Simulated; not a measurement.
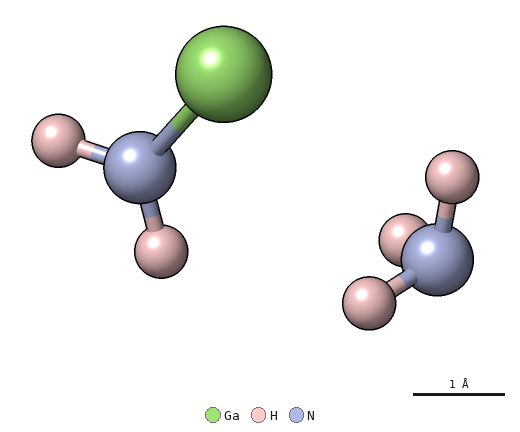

GaN₂H₅, before the relaxation. A ball-and-stick model, seen at a tilt.

The run was meant to prepare an end point of a later path (reaction) calculation, from a guessed geometry; whether the relaxed structure still is that end point isn't judged here.

Level of theory: RKS PBE/def2-SVP.

Input file:
```yaml
crystal:
  periodic: [false, false, false]
  atoms:
    - { symbol: Ga, position_ang: [-0.810448, -0.78064, 0.853335] }
    - { symbol: H, position_ang: [1.836001, -0.079053, 1.284171] }
    - { symbol: "N", position_ang: [2.103465, 0.222599, 0.32292] }
    - { symbol: H, position_ang: [1.954414, -0.582702, -0.298402] }
    - { symbol: H, position_ang: [1.446138, 0.962042, 0.044054] }
    - { symbol: "N", position_ang: [-1.283785, -0.047636, -0.826747] }
    - { symbol: H, position_ang: [-2.254957, -0.010777, -1.162166] }
    - { symbol: H, position_ang: [-0.672028, 0.316167, -1.566666] }
basis:
  gaussian: { orbitals: def2-SVP }
hamiltonian:
  xc: pbe
relax:
  f_tol: 0.03
  max_steps: 50
output:
  orbitals: {}
```

Launched with:
```bash
dft run input.yaml --threads 2 --pin off --max-ram 3072MiB --backend cpu --events-out ev --progress --plain --runs-dir out
```

**Predict the outcome.**

The energy falls by 0.016 eV in 10 accepted moves (11 points after the start). Largest force component: 0.51 eV/Å at the start, 0.015 eV/Å at the end. The line search rejected the trial step at point 1 of the run, counted from 0. The forces were under the threshold at step 5 (counted from 0), but the run went on from there. H5 moves most after the best rigid fit: 0.35 Å. By element the largest moves are H 0.35 Å, Ga 0.17 Å, N 0.17 Å. Among the contacts that change: H2–N3 1.042 → 1.027 Å, Ga1–N6 1.893 → 1.901 Å.

Final geometry:

```xyz
8

Ga   -0.7436   -0.9314    0.8097
H     1.9034    0.0678    1.2681
N     1.9535    0.2570    0.2602
H     1.9304   -0.6404   -0.2388
H     1.1298    0.8100   -0.0089
N    -1.1652    0.0116   -0.7867
H    -2.1363    0.1948   -1.0705
H    -0.5533    0.2305   -1.5827
```

After the run, drawn alike:

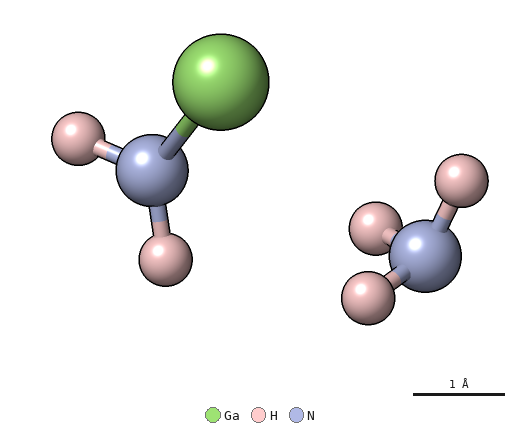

Limits of the set-up: the start holds two separate molecules, 2.7 Å apart at their closest, whose relative position is a soft coordinate and is computed without a dispersion correction.

Timing: the PBE/def2-SVP relaxation behind this (8 atoms in its input) took 15 s of wall time on 2 threads of Arm Neoverse V1, with a peak memory of 0.12 GiB. The host was shared with other jobs. The program was a development build.
